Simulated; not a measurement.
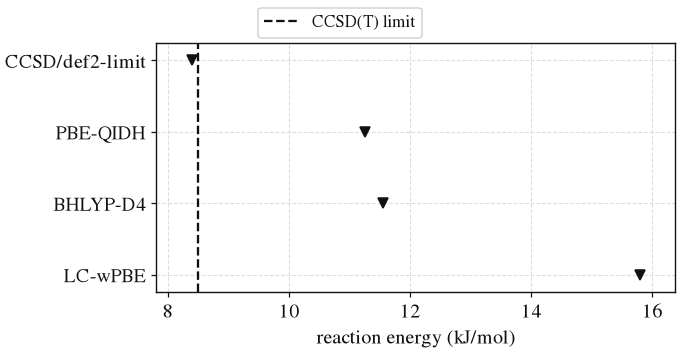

Electronic reaction energy of GeSiH₃Cl₃ (Cl[Si](Cl)(Cl)[GeH3]) + CH₆FNSi (CN[SiH2]F) → CH₈FGeNSi (C[N]([GeH3])[SiH2]F) + SiHCl₃ (Cl[SiH](Cl)Cl) (SMILES in brackets) at several levels (functionals in def2-TZVPP unless a basis is named), isolated molecules at PBE0-D4 triple-zeta geometries, minima by their frequencies, no zero-point or thermal terms. The line is frozen-core CCSD(T) at the basis limit (MP2 extrapolated from triple and quadruple zeta, plus CCSD(T) less MP2 in a smaller set). PBE-QIDH holds a correlation term that converges slowly with the basis, so part of the distance to the limit is basis error. No dispersion term is added to PBE-QIDH and LC-wPBE. The limit lies 5.1 kJ/mol from CCSD(T)/def2-TZVPP, so the line itself is uncertain by a part of that.

**Which level comes closest to the line (CCSD(T) limit), and which misses most?**

Closest CCSD/def2-limit (8.4 kJ/mol), against 8.5 kJ/mol; farthest LC-wPBE (15.8 kJ/mol).

**What range do the values span, the line included?**

From 8.4 kJ/mol (CCSD/def2-limit) to 15.8 kJ/mol (LC-wPBE).

Caveats: no scalar relativity up to krypton; outer-core shells are correlated without core-valence functions, which makes the correlated values less sure; one conformer of each flexible molecule.
